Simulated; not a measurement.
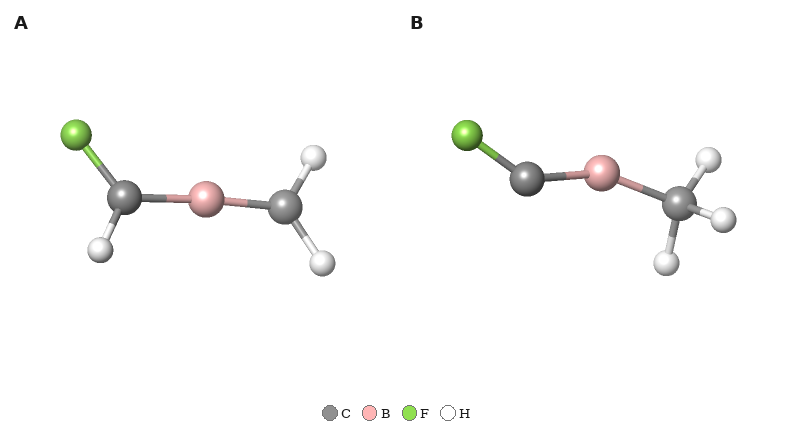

2 stationary structures of one formula. State: charge +1, singlet. Geometries: PBE0-D4/def2-TZVP. Electronic energies: RHF-CCSD(T) (frozen core)/def2-TZVPP, without zero-point energy. No frequency run is at hand to confirm each as a minimum. Each is one conformer, not always the lowest.

> Which structure is the most stable?

A is lowest (Cs); B lies 157.0 kJ/mol above it (Cs).

Give E(B) − E(A) in kJ/mol at these levels too: B3LYP-D4/def2-TZVPP; PBE-D4/def2-TZVPP; r2SCAN-D4/def2-TZVPP; PBE0-D4/def2-TZVP; PBE0-D4/def2-TZVPP; ωB97M-V/def2-TZVPP; RHF-CCSD(T) (frozen core)/def2-TZVPP.

| level | E(B) − E(A) (kJ/mol) |
| --- | --- |
| B3LYP-D4/def2-TZVPP | +171.1 |
| PBE-D4/def2-TZVPP | +174.2 |
| r2SCAN-D4/def2-TZVPP | +175.3 |
| PBE0-D4/def2-TZVP | +163.5 |
| PBE0-D4/def2-TZVPP | +163.5 |
| ωB97M-V/def2-TZVPP | +142.8 |
| RHF-CCSD(T) (frozen core)/def2-TZVPP | +157.0 |

Run times: 14 timed runs behind this (inputs of 7 atoms) took 1.3 s to 1.7 min of wall time each (median 3 s), on 2 threads of Arm Neoverse V2. The hosts were shared, and the program was a development build.
